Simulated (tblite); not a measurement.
# CH3AlF2Si (SMILES F[CH]1[SiH2][Al]1[F]): IPEA1-xTB

Aim: the energy change on altering one bond length of CH3AlF2Si at IPEA1-xTB, from 2 runs. 

The calculation is run with tblite 0.8.0.

31 further runs of the same task are left out: 31 set aside as unsound or not needed.

**1. The structure to begin with**

CH3AlF2Si has 8 atoms, charge 0, and is taken as a singlet. SMILES: `F[CH]1[SiH2][Al]1[F]`. Geometry: a GFN2-xTB relaxation, a rough one for these elements and not checked as a minimum.

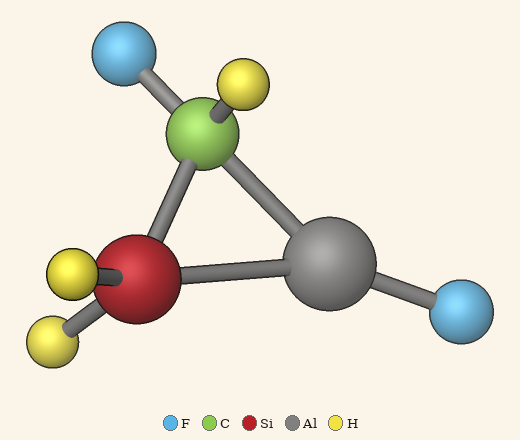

Viewed from a chosen angle; fluorine blue, carbon green, silicon red, aluminium grey, hydrogen yellow.

**2. Energy and gradient at IPEA1-xTB**

Input file script.py:

```python
import json
import numpy as np
from tblite.interface import Calculator
from tblite.interface import symbols_to_numbers

geometry = """
F     -1.019180     0.014470     1.986010
C     -0.425620     0.417570     0.798630
Si     0.714100    -0.896770    -0.183750
Al    -0.532820     0.902330    -1.197770
F     -1.111880     1.838910    -2.446820
H      0.292310     1.211490     1.103520
H      2.049080    -1.298160     0.313920
H      0.034000    -2.189850    -0.373740
"""
lines = [l.split() for l in geometry.strip().splitlines()]
symbols = [l[0] for l in lines]
numbers = np.array(symbols_to_numbers(symbols))
positions = np.array([l[1:4] for l in lines], float) / 0.529177210903

calculator = Calculator("IPEA1-xTB", numbers, positions, charge=0, uhf=0)
calculator.set("verbosity", 0)
calculator.set("accuracy", 0.1)
calculator.add("spin-polarization", 1.0)
res = calculator.singlepoint()

print(f"E(total): {res.get('energy') * 2625.4996:.8f} kJ/mol")
eps = np.atleast_2d(res.get("orbital-energies")) * 27.211386
occ = np.atleast_2d(res.get("orbital-occupations"))
filled = occ.sum(axis=0) if eps.shape[0] == 1 else occ[0]
homo = np.nonzero(filled > 0.5)[0].max()
print(f"HOMO {eps[0, homo]:.4f} eV")
if homo + 1 < eps.shape[1]:
    print(f"LUMO {eps[0, homo + 1]:.4f} eV, gap {eps[0, homo + 1] - eps[0, homo]:.4f} eV")
mu = res.get("dipole") * 2.541746
print(f"Dipole moment: {np.linalg.norm(mu):.4f} D, components " + " ".join(f"{c:.4f}" for c in mu))
q = res.get("charges")
g = res.get("gradient")
print("atom     charge      dE/dx        dE/dy        dE/dz   (Eh/bohr)")
for i, s in enumerate(symbols):
    print(f"{s:<2}{i + 1:<3} {q[i]:9.4f} {g[i, 0]:12.7f} {g[i, 1]:12.7f} {g[i, 2]:12.7f}")
print(f"gradient norm {np.linalg.norm(g):.6f} Eh/bohr")
out = {k: np.asarray(res.get(k)).tolist() for k in ("energy", "gradient", "charges", "dipole", "orbital-energies", "orbital-occupations")}
out.update(symbols=symbols, positions=(positions * 0.529177210903).tolist())
json.dump(out, open("results.json", "w"))
```

On the command line:

```sh
$ python script.py
```

Output:

```text
E(total): -47489.99389789 kJ/mol
HOMO -10.6960 eV
LUMO -7.8109 eV, gap 2.8851 eV
Dipole moment: 2.3395 D, components 2.1457 0.0800 -0.9289
atom     charge      dE/dx        dE/dy        dE/dz   (Eh/bohr)
F 1     -0.2003    0.0140197   -0.0047190   -0.0131244
C 2     -0.0102   -0.0221742    0.0237975   -0.0027369
Si3      0.1789    0.0063256   -0.0107686    0.0009223
Al4      0.3466   -0.0149211    0.0140484    0.0058465
F 5     -0.3007    0.0059260   -0.0064301    0.0018560
H 6      0.0563    0.0051381   -0.0066291    0.0032872
H 7     -0.0367    0.0114648    0.0011412    0.0062811
H 8     -0.0339   -0.0057788   -0.0104402   -0.0023318
gradient norm 0.050484 Eh/bohr
```

Wall time 0.35 s (1 thread of Intel Xeon at 2.50GHz (Skylake/Cascade Lake), shared host).

**3. The distorted shape, same level**

Input file input.xyz:

```xyz
8

F     -0.932316    -0.126025     2.173378
C     -0.338756     0.277075     0.985998
Si     0.800964    -1.037265     0.003618
Al    -0.445956     0.761835    -1.010402
F     -1.111880     1.838910    -2.446820
H      0.379174     1.070995     1.290888
H      2.135944    -1.438655     0.501288
H      0.120864    -2.330345    -0.186372
```

Input file xtb_job.py:

```python
"""IPEA1-xTB energy and gradient"""
import json
import numpy as np
from tblite.interface import Calculator
from tblite.interface import symbols_to_numbers

symbols = list(map(str, np.loadtxt("input.xyz", skiprows=2, usecols=0, dtype=str, ndmin=1)))
numbers = np.array(symbols_to_numbers(symbols))
positions = np.loadtxt("input.xyz", skiprows=2, usecols=(1, 2, 3), ndmin=2) / 0.529177210903

calculator = Calculator("IPEA1-xTB", numbers, positions, charge=0, uhf=0)
calculator.set("verbosity", 0)
calculator.set("accuracy", 0.1)
calculator.add("spin-polarization", 1.0)
res = calculator.singlepoint()

print(f"E(total): {res.get('energy') * 627.5095:.8f} kcal/mol")
eps = np.atleast_2d(res.get("orbital-energies")) * 27.211386
occ = np.atleast_2d(res.get("orbital-occupations"))
filled = occ.sum(axis=0) if eps.shape[0] == 1 else occ[0]
homo = np.nonzero(filled > 0.5)[0].max()
print(f"HOMO {eps[0, homo]:.4f} eV")
if homo + 1 < eps.shape[1]:
    print(f"LUMO {eps[0, homo + 1]:.4f} eV, gap {eps[0, homo + 1] - eps[0, homo]:.4f} eV")
mu = res.get("dipole") * 2.541746
print(f"|mu|: {np.linalg.norm(mu):.4f} D, components " + " ".join(f"{c:.4f}" for c in mu))
q = res.get("charges")
g = res.get("gradient")
print("atom     charge      dE/dx        dE/dy        dE/dz   (Eh/bohr)")
for i, s in enumerate(symbols):
    print(f"{s:<2}{i + 1:<3} {q[i]:9.4f} {g[i, 0]:12.7f} {g[i, 1]:12.7f} {g[i, 2]:12.7f}")
print(f"gradient norm {np.linalg.norm(g):.6f} Eh/bohr")
out = {k: np.asarray(res.get(k)).tolist() for k in ("energy", "gradient", "charges", "dipole", "orbital-energies", "orbital-occupations")}
out.update(symbols=symbols, positions=(positions * 0.529177210903).tolist())
json.dump(out, open("results.json", "w"))
```

On the command line:

```sh
$ python xtb_job.py
```

Output:

```text
E(total): -11345.18652407 kcal/mol
HOMO -10.8746 eV
LUMO -8.2976 eV, gap 2.5770 eV
|mu|: 3.6039 D, components 3.1843 -1.5014 0.7706
atom     charge      dE/dx        dE/dy        dE/dz   (Eh/bohr)
F 1     -0.1935    0.0105339   -0.0044304   -0.0108191
C 2     -0.0041   -0.0186871    0.0229459   -0.0041446
Si3      0.2224    0.0059204   -0.0072785   -0.0023221
Al4      0.3322    0.0006865   -0.0110988    0.0347689
F 5     -0.3564   -0.0092553    0.0169478   -0.0270247
H 6      0.0595    0.0055519   -0.0071786    0.0036820
H 7     -0.0319    0.0112470    0.0009353    0.0069908
H 8     -0.0282   -0.0059973   -0.0108427   -0.0011313
gradient norm 0.064005 Eh/bohr
```

Run time: 0.22 s. Hardware: 1 thread of Intel Xeon at 2.50GHz (Skylake/Cascade Lake), shared host.

**4. Summary of results**

At IPEA1-xTB:

```
                                                          quantity         value
                                         first shape: total energy  -18.08798 Eh
                                        first shape: dipole moment        2.34 D
                                          first shape: HOMO energy     -10.70 eV
                                          first shape: LUMO energy      -7.81 eV
                                        first shape: HOMO–LUMO gap       2.89 eV
                             first shape: largest force on an atom    1.679 eV/Å
                                     distorted shape: total energy  -18.07970 Eh
                                    distorted shape: dipole moment        3.60 D
                                      distorted shape: HOMO energy     -10.87 eV
                                      distorted shape: LUMO energy      -8.30 eV
                                    distorted shape: HOMO–LUMO gap       2.58 eV
                         distorted shape: largest force on an atom    1.877 eV/Å
energy change with the Al4–F5 bond stretched from 1.665 to 1.915 Å      0.225 eV
```

With the Al4–F5 bond stretched from 1.665 to 1.915 Å the energy rises by 0.23 eV (21.7 kJ/mol). The first shape isn't relaxed at this level, so the change isn't measured from a minimum. The largest force (first shape) is 1.68 eV/Å: the shape isn't a stationary point for this species at this level. Mulliken charges (distorted shape) run from -0.36 on F5 to +0.33 on Al4.
